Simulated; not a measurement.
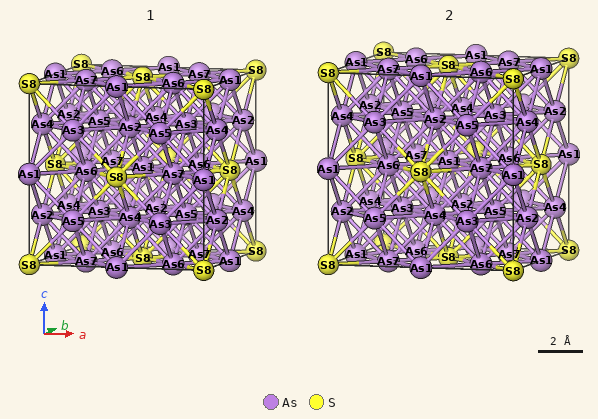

Two geometries of crystalline As$_{7}$S (a generated structure, set up in Fm-3m) (coarse preliminary run), drawn at one scale. One is the start of a relaxation, the other its converged end. A ball-and-stick model of the conventional cell (4 times the calculation's cell), seen slightly off an axis. Lengths and directions refer to the drawn axes.

Theory: DFT PBE, scalar-relativistic, plane waves, PAW. (plane-wave cutoff 420 eV; k-point mesh 4 × 4 × 4; occupations gaussian; smearing width 0.1 eV; no spin polarisation; cell and atoms relaxed; force threshold 0.04 eV/Å; at most 70 steps)

### Which geometry has the lower energy?

Structure 1 is the relaxed one. After 3 accepted moves (4 points after the start) the energy has fallen by 131 meV per atom. All forces vanish by symmetry, so only the cell relaxes. Pressure: −9.45 GPa at the start and 0.05 GPa at the end. At 1 point the geometry stayed and the basis and grid were re-selected for the new cell (energy shift of 0.4 meV per atom at most each time). No atom moves by more than 0.005 Å relative to the cell. The drawn cell changes as follows: a = b = c 8.955 → 8.442 Å (−5.7 %); the volume changes by −16.2 %. Some distances before and after: As2–S8 3.166 → 2.985 Å, As1–As2 3.166 → 2.985 Å. The space group stays Fm-3m (No. 225).

The PBE cell relaxation behind this (8 atoms in its input) took 14 s of wall time on one thread of Intel Xeon 6975P-C (Granite Rapids), with a peak memory of 0.54 GiB. Command: `dft run input.yaml --threads 1 --pin off --max-ram 2048MiB --backend cpu --events-out ev --progress --plain --runs-dir out`. The host was shared, and the program was a development build.
